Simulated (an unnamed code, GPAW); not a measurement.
**The basis that the transmission of a Sn chain with a P atom bridging one bond needs**

Aim: T(E), conductance and thermopower of a Sn chain with a P atom bridging one bond, and what cheaper settings cost in accuracy.

Method: GPAW LCAO, PAW setups; Landauer transmission from Green's functions with principal layers (ASE), zero bias, in GPAW 26.7.0 and the unnamed code.

### 1. Starting point

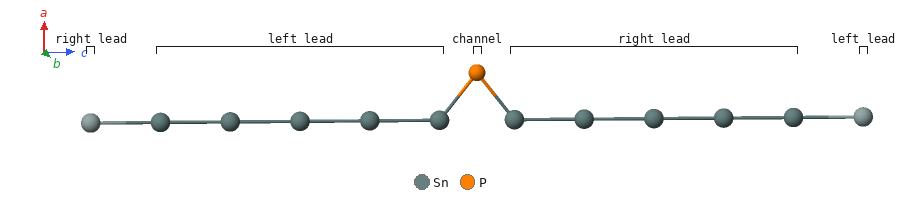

Start, viewed from the side, with the c axis across the page; tin teal, phosphorus orange. Some periodic images of atoms are drawn too.

The cell holds 11 atoms: 10 Sn and 1 P. Its edges and angles: a = 9.000 Å, b = 9.000 Å, c = 27.700 Å, α = 90.0°, β = 90.0°, γ = 90.0°. Regions: left lead, 5 atoms (5 Sn); channel, 1 atom (1 P); right lead, 5 atoms (5 Sn). Vacuum lies along a and b. The structure is stacked along c, and the current runs across the ab planes.

### 2. Plane waves, r2SCAN

Plane waves give the reference curve, free of the bias of atom-centred orbitals.

input.yaml reads:

```yaml
crystal:
  lattice:
    - [9.0, 0.0, 0.0]
    - [0.0, 9.0, 0.0]
    - [0.0, 0.0, 27.7]
  atoms:
    - { symbol: Sn, position: [0.5, 0.5, 0.0496389892] }
    - { symbol: Sn, position: [0.5, 0.5, 0.1489169675] }
    - { symbol: Sn, position: [0.5, 0.5, 0.2481949458] }
    - { symbol: Sn, position: [0.5, 0.5, 0.3474729242] }
    - { symbol: Sn, position: [0.5, 0.5, 0.4467509025] }
    - { symbol: P, position: [0.706728649, 0.5, 0.5] }
    - { symbol: Sn, position: [0.5, 0.5, 0.5532490975] }
    - { symbol: Sn, position: [0.5, 0.5, 0.6525270758] }
    - { symbol: Sn, position: [0.5, 0.5, 0.7518050542] }
    - { symbol: Sn, position: [0.5, 0.5, 0.8510830325] }
    - { symbol: Sn, position: [0.5, 0.5, 0.9503610108] }
kpoints:
  mp_grid: { grid: [1, 1, 3] }
hamiltonian:
  xc: r2scan
scf:
  occupations: { method: fermi_dirac, width: 0.1 }
output:
  transmission:
    leads: [[0, 1]]
    e_range: [-2, 2]
    de: 0.05
    kmesh: [1, 1]
    reduced_basis: true
  write_potential: true
  write_density: true
  volumetric_format: npy
  elf: true
```

On the command line:

```sh
$ dft run input.yaml --threads 2 --pin off --max-ram 4096MiB --backend cpu --events-out ev --progress --plain --runs-dir out
```

Log:

```text
Engine: dft, aarch64-unknown-linux-gnu
Pseudopotentials: kind: paw
Pseudopotential: Sn, paw, valence charge 14, recommended cutoff 500 eV (meta_gga), Sn.paw
Pseudopotential: P, paw, valence charge 5, recommended cutoff 500 eV (meta_gga), P.paw
Functional definition: r2SCAN
  parameter k0 = 0.174
  parameter k1 = 0.065
  parameter a1 = 4.9479
  exchange = r2scan_x(k0 = k0, k1 = k1, a1 = a1)
  correlation = r2scan_c
Error: memory limit exceeded: the `transmission` phase of `transmission` needs 6.14 GiB against the run's memory maximum of 4.00 GiB; largest carriers: source scf tables 2.96 GiB, transmission 2.71 GiB, unmodelled-tail allowance 0.30 GiB, source scf state 0.16 GiB; this run sums exchange and correlation above basis.xc_grid: 1 (its plan line states the level, which a resume's fixed deck keeps): xc box scratch, where t [...]
with nothing else changed it takes a maximum of at least 6.14 GiB, with nothing to spare, and 6.76 GiB leaves up to a tenth: --max-ram 6.76GiB where that set the maximum, else more of the term that did, and with no share typed, where 6.76 GiB is over 0.88 of the host's memory or its container's limit, a share of 0.88 or more that holds the maximum too (--max-ram-frac F), where one does; The budget is ten elevenths of [...]
`transmission` follows the SCF: where the deck gives it k-points, a mesh or a band count of its own, those are what to reduce (not on a resume, whose deck is fixed)
```

The job ended after 2.7 s (2 threads of Arm Neoverse V2, shared host; peak memory 0.31 GiB).

The input was rejected at the start.

The program's message: “Error: memory limit exceeded: the `transmission` phase of `transmission` needs 6.14 GiB against the run's memory maximum of 4.00 GiB; largest carriers: source scf tables 2.96 GiB, transmission 2.71 Gi …”

### 3. GPAW, dzp

The script solves lead and junction separately, takes H and S in the orbital basis, and joins semi-infinite leads through their self-energies; the dzp basis is the working standard.

This step: GPAW LCAO, PAW setups; Landauer transmission from Green's functions with principal layers (ASE), zero bias (GPAW 26.7.0).

run.py reads:

```python
import json
import numpy as np
from ase import Atoms
from ase.transport.calculators import TransportCalculator
from gpaw import GPAW, FermiDirac
from gpaw.lcao.tools import get_lcao_hamiltonian
from scipy.linalg import eigh

# The junction with lead layers at both ends, along the third cell vector
device = Atoms(
    ['Sn', 'Sn', 'Sn', 'Sn', 'Sn', 'P', 'Sn', 'Sn', 'Sn', 'Sn', 'Sn'],
    positions=[
        [4.50000, 4.50000, 1.37500],
        [4.50000, 4.50000, 4.12500],
        [4.50000, 4.50000, 6.87500],
        [4.50000, 4.50000, 9.62500],
        [4.50000, 4.50000, 12.37500],
        [6.36056, 4.50000, 13.85000],
        [4.50000, 4.50000, 15.32500],
        [4.50000, 4.50000, 18.07500],
        [4.50000, 4.50000, 20.82500],
        [4.50000, 4.50000, 23.57500],
        [4.50000, 4.50000, 26.32500]],
    cell=[[9.0, 0.0, 0.0], [0.0, 9.0, 0.0], [0.0, 0.0, 27.7]],
    pbc=True)

# One principal layer of the lead: the first 3 atoms of the device
lead = Atoms(
    ['Sn', 'Sn', 'Sn'],
    positions=[
        [4.50000, 4.50000, 1.37500],
        [4.50000, 4.50000, 4.12500],
        [4.50000, 4.50000, 6.87500]],
    cell=[[9.0, 0.0, 0.0], [0.0, 9.0, 0.0], [0.0, 0.0, 8.25]],
    pbc=True)

settings = dict(mode='lcao', basis='dzp', xc='PBE', h=0.2,
                occupations=FermiDirac(0.1), maxiter=250,
                mixer=dict(beta=0.1, nmaxold=8, weight=100.0),
                convergence=dict(density=0.0001))
energies = np.arange(-2, 2 + 1e-9, 0.05)
eta = 0.0001
n1, n2 = 1, 1
# k and -k transmit alike, so half of the mesh across the current serves
mesh = [(i, j) for i in range(n1) for j in range(n2) if (i, j) <= (-i % n1, -j % n2)]
weights = np.array([1 if (i, j) == (-i % n1, -j % n2) else 2 for i, j in mesh]) / (n1 * n2)

# [... helper functions left out ...]
fermi_lead = ground_state(lead, (1, 1, 14), 'lead.txt')
fermi_device = ground_state(device, (1, 1, 3), 'device.txt')
# [... loop over the mesh left out, but for ...]
        # Shift the lead onto the potential of the device's first layer
        shift = ((H[:, 0, 0] - H0[:, 0, 0]) / S0[0, 0]).real.mean()
# [...]
kT = 8.617333e-5 * 300
bias = [0.1, 0.2, 0.5, 1.0, 1.5, 2.0]
# [... integrals and printing left out ...]
```

On the command line:

```sh
$ OMP_NUM_THREADS=1 OPENBLAS_NUM_THREADS=2 python run.py
```

Log:

```text
basis functions: device 243, principal layer 69
Fermi level: lead -2.9469 eV, device -2.8635 eV; lead shifted by 0.0106 eV
largest coupling past the next layer 3.84e-07 eV, largest misfit of the first layer 0.059 eV
  E-E_F (eV)   T (one spin)  [channel counts left out]
    -2.000    3.0586e-01
    -1.950    2.5737e-01
    -1.900    2.1097e-01
    -1.850    1.6730e-01
    -1.800    1.2711e-01
    -1.750    9.1226e-02
    -1.700    6.0455e-02
    -1.650    3.5534e-02
    -1.600    1.7030e-02
    -1.550    5.2611e-03
    -1.500    2.3583e-04
    -1.450    1.6186e-03
    -1.400    8.7249e-03
    -1.350    2.0544e-02
    -1.300    3.5778e-02
    -1.250    5.2872e-02
[...]
1.650    1.0338e+00
     1.700    1.0317e+00
     1.750    1.0348e+00
     1.800    1.0427e+00
     1.850    1.0552e+00
     1.900    1.0717e+00
     1.950    1.0914e+00
     2.000    1.1136e+00
conductance at 300 K: 1.4277 G0 a cell; thermopower 0.8763 uV/K
current from the zero-bias T(E) at 0.1 V: 11.059 uA
current from the zero-bias T(E) at 0.2 V: 22.099 uA
current from the zero-bias T(E) at 0.5 V: 54.896 uA
current from the zero-bias T(E) at 1.0 V: 106.74 uA
current from the zero-bias T(E) at 1.5 V: 152.27 uA
current from the zero-bias T(E) at 2.0 V: 182.15 uA
```

Numbers from this step:

| Property | Result |
| --- | --- |
| conductance | 1.428 G₀ |
| largest coupling past the next principal layer | 3.84e-7 eV |
| largest misfit of the first principal layer | 0.05854 eV |
| shift that aligns the lead | 0.01062 eV |
| basis functions of the junction | 243 |
| basis functions of a principal layer | 69 |
| transmission at the Fermi level (one spin) | 1.429 |

One spin. Table of transmission, zone mean by energy, zero at the Fermi level:

| energy (eV) | transmission, zone mean |
| --- | --- |
| -2.0000 | 0.306 |
| -1.7500 | 0.0912 |
| -1.5000 | 2.4e-4 |
| -1.2500 | 0.0529 |
| -1.0000 | 0.0882 |
| -0.7500 | 0.873 |
| -0.5000 | 1.20 |
| -0.2500 | 1.42 |
| -0.1000 | 1.44 |
| 0.0000 | 1.43 |
| 0.2500 | 1.37 |
| 0.5000 | 1.33 |
| 0.7500 | 1.31 |
| 1.0000 | 1.26 |
| 1.2500 | 1.17 |
| 1.5000 | 1.07 |
| 1.7500 | 1.03 |
| 2.0000 | 1.11 |

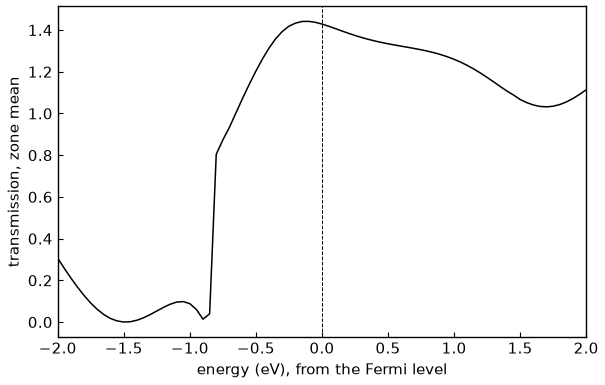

Transmission, zone mean, plotted against energy.

Not self-consistent under bias; the bias window is split evenly. The current through one cell, from the zero-bias transmission by bias:

| bias (V) | current through one cell, from the zero-bias transmission (μA) |
| --- | --- |
| 0.100 | 11.1 |
| 0.200 | 22.1 |
| 0.500 | 54.9 |
| 1.000 | 107 |
| 1.500 | 152 |
| 2.000 | 182 |

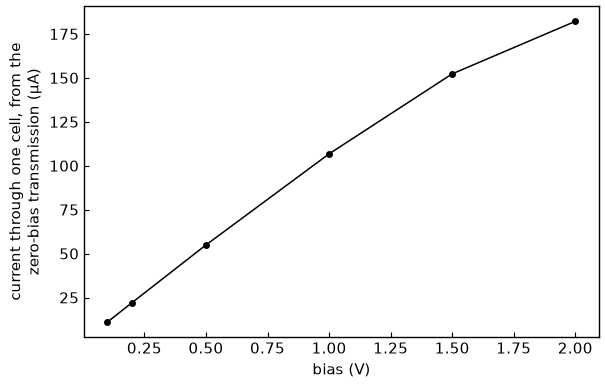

Current through one cell, from the zero-bias transmission, plotted against bias.

Table of transmission of the three most open eigenchannels by energy, zero at the Fermi level:

| energy (eV) | channel 1 | channel 2 | channel 3 |
| --- | --- | --- | --- |
| -2.000 | 0.306 | 0 | 0 |
| -1.500 | 2.4e-4 | 0 | 0 |
| -1.000 | 0.0882 | 1.0e-12 | 0 |
| -0.500 | 0.911 | 0.286 | 0.00561 |
| 0.000 | 0.942 | 0.441 | 0.0451 |
| 0.500 | 0.965 | 0.314 | 0.0552 |
| 1.000 | 0.980 | 0.230 | 0.0499 |
| 1.500 | 0.985 | 0.0463 | 0.0355 |
| 2.000 | 0.989 | 0.0853 | 0.0392 |

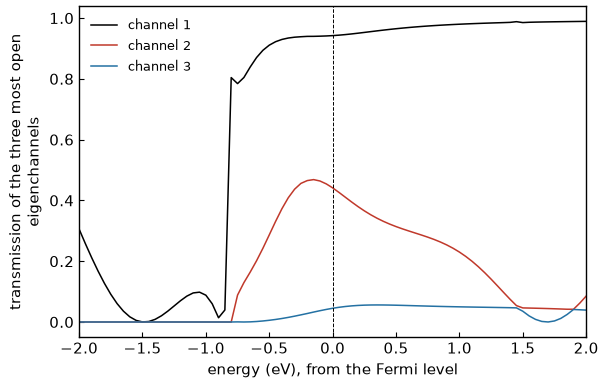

Transmission of the three most open eigenchannels against energy.

Couplings past the next layer reach 3.8e-7 eV, small enough to drop; the matrix elements of the cell's first layer differ from the bulk lead's by up to 0.059 eV. That layer keeps its own values in the calculation, and only beyond it is the lead taken as perfect. The Fermi levels of lead and junction count from different zeros of potential, one for each periodic cell; with both set to zero, the small remaining shift is what aligns them. By hand: G = 1.428 × 77.48 μS = 111 μS, a resistance of 9.04 kΩ; at 0.1 V a linear junction would pass 11.1 μA, and the integral over the bias window gives 11.1 μA.

### 4. GPAW, szp: basis = "szp(dzp)"

The second zeta is dropped, the polarisation orbitals stay.

run.py, as its differences from that of step 3:

```diff
@@ -36,3 +36,3 @@
 
-settings = dict(mode='lcao', basis='dzp', xc='PBE', h=0.2,
+settings = dict(mode='lcao', basis='szp(dzp)', xc='PBE', h=0.2,
                 occupations=FermiDirac(0.1), maxiter=250,
```

Log:

```text
basis functions: device 149, principal layer 42
Fermi level: lead -3.2113 eV, device -3.1280 eV; lead shifted by 0.0051 eV
largest coupling past the next layer 3.63e-07 eV, largest misfit of the first layer 0.060 eV
  E-E_F (eV)   T (one spin)  [channel counts left out]
    -2.000    2.6375e-01
    -1.950    2.1223e-01
    -1.900    1.6494e-01
    -1.850    1.2249e-01
    -1.800    8.5539e-02
    -1.750    5.4694e-02
    -1.700    3.0479e-02
    -1.650    1.3249e-02
    -1.600    3.1345e-03
    -1.550    4.7663e-06
    -1.500    3.4557e-03
    -1.450    1.2821e-02
    -1.400    2.7205e-02
    -1.350    4.5525e-02
    -1.300    6.6559e-02
    -1.250    8.8973e-02
[...]
1.650    1.0634e+00
     1.700    1.0474e+00
     1.750    1.0353e+00
     1.800    1.0277e+00
     1.850    1.0247e+00
     1.900    1.0263e+00
     1.950    1.0325e+00
     2.000    1.0429e+00
conductance at 300 K: 1.4488 G0 a cell; thermopower 0.7251 uV/K
current from the zero-bias T(E) at 0.1 V: 11.222 uA
current from the zero-bias T(E) at 0.2 V: 22.424 uA
current from the zero-bias T(E) at 0.5 V: 55.678 uA
current from the zero-bias T(E) at 1.0 V: 108.11 uA
current from the zero-bias T(E) at 1.5 V: 153.23 uA
current from the zero-bias T(E) at 2.0 V: 182.66 uA
```

Numbers from this step:

```yaml
conductance: 1.449 G₀
largest_coupling_past_the_next_principal_layer: 3.63e-7 eV
largest_misfit_of_the_first_principal_layer: 0.06038 eV
shift_that_aligns_the_lead: 0.005135 eV
basis_functions_of_the_junction: 149
basis_functions_of_a_principal_layer: 42
transmission_at_the_fermi_level_one_spin: 1.450
```

One spin. The transmission, zone mean by energy, zero at the Fermi level:

| energy (eV) | transmission, zone mean |
| --- | --- |
| -2.0000 | 0.264 |
| -1.7500 | 0.0547 |
| -1.5000 | 0.00346 |
| -1.2500 | 0.0890 |
| -1.0000 | 0.162 |
| -0.7500 | 0.800 |
| -0.5000 | 1.19 |
| -0.2500 | 1.43 |
| -0.1000 | 1.46 |
| 0.0000 | 1.45 |
| 0.2500 | 1.40 |
| 0.5000 | 1.37 |
| 0.7500 | 1.35 |
| 1.0000 | 1.32 |
| 1.2500 | 1.24 |
| 1.5000 | 1.13 |
| 1.7500 | 1.04 |
| 2.0000 | 1.04 |

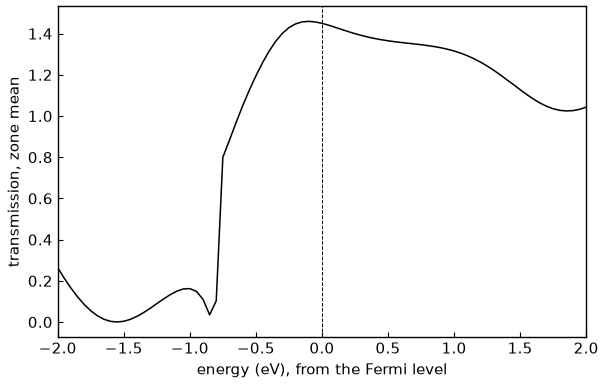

Transmission, zone mean against energy.

Not self-consistent under bias; the bias window is split evenly. The current through one cell, from the zero-bias transmission by bias:

| bias (V) | current through one cell, from the zero-bias transmission (μA) |
| --- | --- |
| 0.100 | 11.2 |
| 0.200 | 22.4 |
| 0.500 | 55.7 |
| 1.000 | 108 |
| 1.500 | 153 |
| 2.000 | 183 |

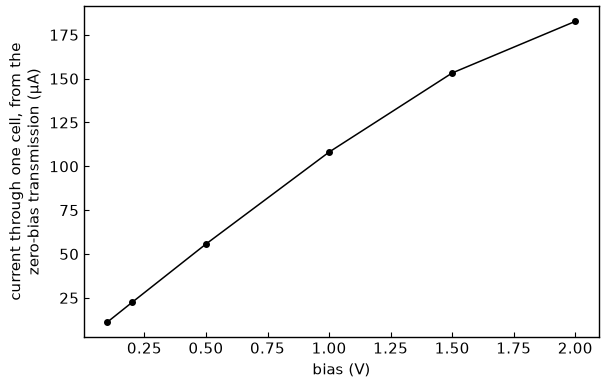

Current through one cell, from the zero-bias transmission against bias.

The transmission of the three most open eigenchannels by energy, zero at the Fermi level:

| energy (eV) | channel 1 | channel 2 | channel 3 |
| --- | --- | --- | --- |
| -2.000 | 0.264 | 0 | 0 |
| -1.800 | 0.0855 | 0 | 0 |
| -1.600 | 0.00313 | 0 | 0 |
| -1.400 | 0.0272 | 0 | 0 |
| -1.200 | 0.111 | 0 | 0 |
| -1.000 | 0.162 | 0 | 0 |
| -0.800 | 0.103 | 7.5e-8 | 9.9e-9 |
| -0.600 | 0.846 | 0.203 | 4.3e-4 |
| -0.400 | 0.927 | 0.385 | 0.00335 |
| -0.200 | 0.942 | 0.490 | 0.0152 |
| 0.000 | 0.946 | 0.474 | 0.0302 |
| 0.200 | 0.954 | 0.416 | 0.0403 |
| 0.400 | 0.964 | 0.369 | 0.0435 |
| 0.600 | 0.973 | 0.341 | 0.0430 |
| 0.800 | 0.979 | 0.321 | 0.0414 |
| 1.000 | 0.984 | 0.292 | 0.0399 |
| 1.200 | 0.987 | 0.237 | 0.0386 |
| 1.400 | 0.988 | 0.150 | 0.0373 |
| 1.600 | 0.990 | 0.0565 | 0.0357 |
| 1.800 | 0.992 | 0.0335 | 0.00258 |
| 2.000 | 0.992 | 0.0306 | 0.0199 |

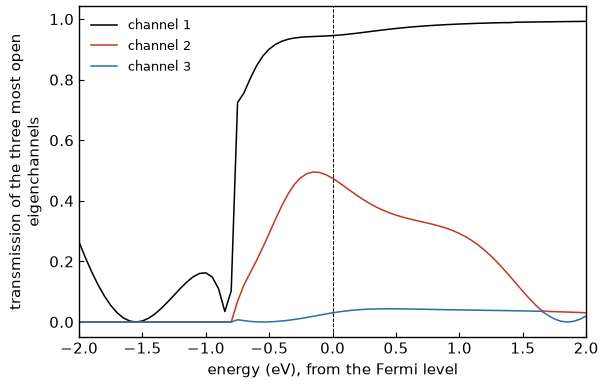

Transmission of the three most open eigenchannels against energy.

The conductance, 1.45 G₀, lies 1.5 % above that of the dzp run.

### 5. GPAW, sz: basis = "sz(dzp)"

One function for each valence shell of the setup, as for a first survey of a large system.

run.py, as its differences from that of step 4:

```diff
@@ -36,3 +36,3 @@
 
-settings = dict(mode='lcao', basis='szp(dzp)', xc='PBE', h=0.2,
+settings = dict(mode='lcao', basis='sz(dzp)', xc='PBE', h=0.2,
                 occupations=FermiDirac(0.1), maxiter=250,
```

Log:

```text
basis functions: device 94, principal layer 27
Fermi level: lead -3.0929 eV, device -3.0396 eV; lead shifted by 0.0127 eV
largest coupling past the next layer 4.07e-07 eV, largest misfit of the first layer 0.065 eV
  E-E_F (eV)   T (one spin)  [channel counts left out]
    -2.000    9.6709e-02
    -1.950    6.9719e-02
    -1.900    4.6589e-02
[...]
1.950    1.0388e+00
     2.000    1.0511e+00
conductance at 300 K: 1.4452 G0 a cell; thermopower 0.7311 uV/K
current from the zero-bias T(E) at 0.1 V: 11.195 uA
current from the zero-bias T(E) at 0.2 V: 22.374 uA
current from the zero-bias T(E) at 0.5 V: 55.631 uA
current from the zero-bias T(E) at 1.0 V: 108.38 uA
current from the zero-bias T(E) at 1.5 V: 153.51 uA
current from the zero-bias T(E) at 2.0 V: 185.6 uA
```

This step gave:

```
conductance                                    : 1.445 G₀
largest coupling past the next principal layer : 4.07e-7 eV
largest misfit of the first principal layer    : 0.06512 eV
shift that aligns the lead                     : 0.01275 eV
basis functions of the junction                : 94
basis functions of a principal layer           : 27
transmission at the Fermi level (one spin)     : 1.446
```

One spin. Transmission, zone mean against energy, zero at the Fermi level:

| energy (eV) | transmission, zone mean |
| --- | --- |
| -2.0000 | 0.0967 |
| -1.7500 | 0.00424 |
| -1.5000 | 0.0358 |
| -1.2500 | 0.165 |
| -1.0000 | 0.288 |
| -0.9500 | 0.293 |
| -0.7500 | 0.725 |
| -0.5000 | 1.22 |
| -0.2500 | 1.44 |
| -0.1000 | 1.46 |
| 0.0000 | 1.45 |
| 0.2500 | 1.40 |
| 0.5000 | 1.36 |
| 0.7500 | 1.33 |
| 1.0000 | 1.29 |
| 1.2500 | 1.20 |
| 1.5000 | 1.08 |
| 1.7500 | 1.02 |
| 2.0000 | 1.05 |

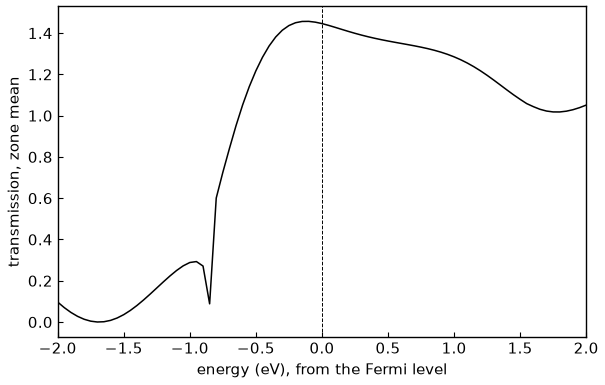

Transmission, zone mean against energy.

The conductance, 1.45 G₀, lies 1.2 % above that of the dzp run.

### 6. revPBE in the dzp basis: xc = "revPBE"

Back in the dzp basis, the functional changes from PBE to revPBE, to set the spread between functionals beside that between bases.

run.py, as its differences from that of step 5:

```diff
@@ -36,3 +36,3 @@
 
-settings = dict(mode='lcao', basis='sz(dzp)', xc='PBE', h=0.2,
+settings = dict(mode='lcao', basis='dzp', xc='revPBE', h=0.2,
                 occupations=FermiDirac(0.1), maxiter=250,
```

Log:

```text
basis functions: device 243, principal layer 69
Fermi level: lead -2.8676 eV, device -2.7850 eV; lead shifted by 0.0124 eV
largest coupling past the next layer 3.82e-07 eV, largest misfit of the first layer 0.060 eV
  E-E_F (eV)   T (one spin)  [channel counts left out]
    -2.000    2.9504e-01
    -1.950    2.4774e-01
    -1.900    2.0257e-01
[...]
1.950    1.0897e+00
     2.000    1.1118e+00
conductance at 300 K: 1.4136 G0 a cell; thermopower 0.9354 uV/K
current from the zero-bias T(E) at 0.1 V: 10.95 uA
current from the zero-bias T(E) at 0.2 V: 21.884 uA
current from the zero-bias T(E) at 0.5 V: 54.394 uA
current from the zero-bias T(E) at 1.0 V: 105.91 uA
current from the zero-bias T(E) at 1.5 V: 151.33 uA
current from the zero-bias T(E) at 2.0 V: 181.27 uA
```

Numbers from this step:

```yaml
conductance: 1.414 G₀
largest_coupling_past_the_next_principal_layer: 3.82e-7 eV
largest_misfit_of_the_first_principal_layer: 0.05967 eV
shift_that_aligns_the_lead: 0.01243 eV
basis_functions_of_the_junction: 243
basis_functions_of_a_principal_layer: 69
transmission_at_the_fermi_level_one_spin: 1.415
```

One spin. The transmission, zone mean by energy, zero at the Fermi level:

| energy (eV) | transmission, zone mean |
| --- | --- |
| -2.000 | 0.295 |
| -1.800 | 0.121 |
| -1.600 | 0.0156 |
| -1.400 | 0.00901 |
| -1.200 | 0.0680 |
| -1.000 | 0.0794 |
| -0.800 | 0.839 |
| -0.600 | 1.07 |
| -0.400 | 1.31 |
| -0.200 | 1.42 |
| -0.150 | 1.43 |
| 0.000 | 1.41 |
| 0.200 | 1.37 |
| 0.400 | 1.34 |
| 0.600 | 1.31 |
| 0.800 | 1.29 |
| 1.000 | 1.25 |
| 1.200 | 1.19 |
| 1.400 | 1.11 |
| 1.600 | 1.04 |
| 1.800 | 1.04 |
| 2.000 | 1.11 |

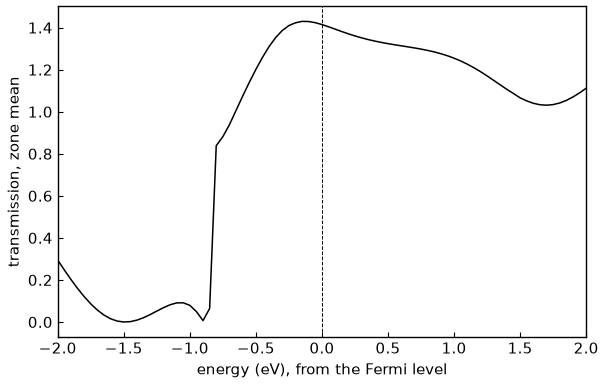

Transmission, zone mean, plotted against energy.

The conductance, 1.41 G₀, lies 1.0 % below that of the dzp run.

[end of part 1 of 2]

[Logs are printed without paths, hosts, clocks, repeated set-up lines and the standing remarks that a program may print on its own settings, such as how far it seeks lower states.]

[Hosts, paths, dates, database ids (printed as entryN), source tags and the programs' standing remarks are cut or masked in the printed files.]
